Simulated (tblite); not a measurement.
# Run report: C7H11O2 (charge −1), frequency calculation

- system: C7H11O2, charge −1
- method: GFN2-xTB harmonic vibrations, gas phase (tblite 0.8.0)

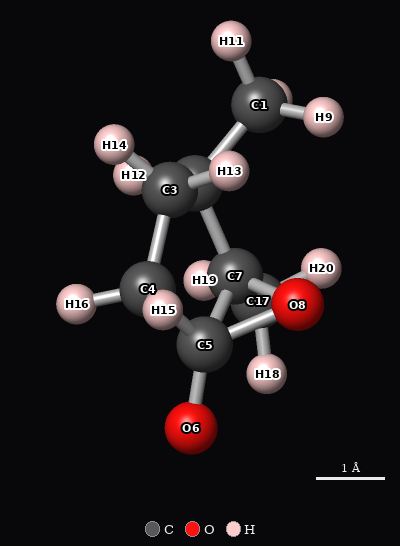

**Figure 1.** The structure as given in the input (ball-and-stick view, seen at an oblique angle; atoms are numbered from 1 in the order of the input). Bond lengths as drawn: C–C 1.50 to 1.56 Å, C–H 1.09 to 1.10 Å and C–O 1.26 to 1.50 Å.

## The input
```
{"job": {"kind": "ir", "xc": "GFN2-xTB", "basis": "xTB"}, "charge": -1, "multiplicity": 1}
C      1.967800    -0.081751     0.074322
C      0.522270    -0.470256     0.378761
C     -0.315563    -0.648844    -0.897825
C     -1.758955    -0.347840    -0.502938
C     -1.675474     0.661417     0.684391
O     -2.699267     0.953198     1.361402
C     -0.252812     0.590356     1.146775
O     -0.643949     1.683285     0.324690
H      1.982801     0.896119    -0.402381
H      2.551020    -0.029366     0.992876
H      2.435737    -0.808249    -0.592927
H      0.513911    -1.400025     0.965815
H      0.015967     0.086912    -1.632907
H     -0.194348    -1.647953    -1.330332
H     -2.342664     0.060813    -1.328670
H     -2.267492    -1.239880    -0.127334
C      0.170107     0.933987     2.552211
H     -0.651853     1.469567     3.023759
H      0.372982     0.021729     3.115346
H      1.060527     1.567789     2.565534
```

The first line tells a small driver script what to run in tblite; the rest is the geometry in Å.

Command:
```bash
OMP_NUM_THREADS=1 python <driver script> task.json out
```

## Log
```
mode    cm-1     km/mol
  1     107.6      2.20
  2     152.2      0.85
  3     182.5      2.56
  4     198.0      2.41
  5     222.9      1.75
  6     252.4      4.90
  7     291.5      1.94
  8     406.5      5.22
  9     416.6      6.42
 10     480.1     17.91
 11     535.6     34.96
 12     551.3     49.22
 13     591.7     21.46
 14     617.1      2.91
 15     728.2      4.35
 16     827.8     33.84
 17     852.4      1.53
 18     924.7     15.50
 19     964.5      8.48
 20     967.3     19.13
 21    1000.8    113.25
 22    1034.1     14.86
 23    1055.6      5.29
 24    1056.6     11.26
 25    1081.4     46.32
 26    1133.9      8.67
 27    1173.5      3.54
 28    1186.7     12.77
 29    1216.4     29.64
 30    1259.2      9.82
 31    1279.6     37.14
 32    1290.0     10.26
 33    1323.3     24.86
 34    1336.6      5.24
 35    1376.4      8.86
 36    1389.4      0.31
 37    1475.6      0.60
 38    1483.7     23.80
 39    1490.5      2.45
 40    1495.9      8.18
 41    1505.2      2.44
 42    1511.4     22.08
 43    1528.4    665.05
 44    2867.4     82.17
 45    2906.1    129.33
 46    2937.6     92.33
 47    2945.8     96.71
 48    2966.9    107.76
 49    2971.7     87.10
 50    2977.5     66.01
 51    2980.5    109.36
 52    3006.3     77.92
 53    3020.3     21.41
 54    3029.1     35.16
ZPE 434.030  H(298)-E 460.219  G(298)-E 347.140 kJ/mol  S 379.27 J/(mol K)
```

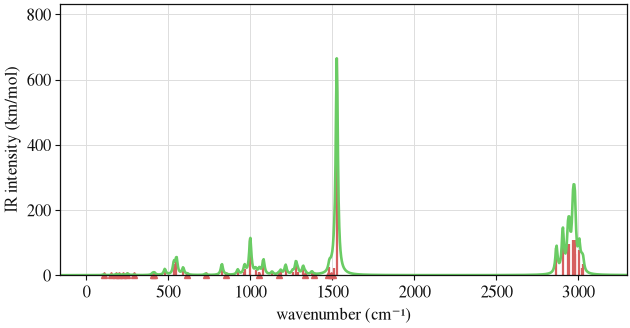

**Figure 2.** Harmonic infrared spectrum, unscaled: sticks (degenerate modes added up, dark ones marked on the axis) with a Lorentzian envelope of 16 cm⁻¹ full width, scaled to the tallest stick. 54 modes from 108 to 3029 cm⁻¹, none imaginary. The strongest line is at 1528 cm⁻¹ (665 km/mol).

## Results in brief

| quantity | value |
| --- | --- |
| outcome | converged |
| total energy | −787.2666 eV |
| zero-point energy | 103.7360 kcal/mol |
| hardware | 1 CPU thread, shared host |
| wall time | 0.77 s |
| peak memory | 0.49 GiB |

Hardware: one thread of Arm Neoverse V1. The machine was shared with other jobs.
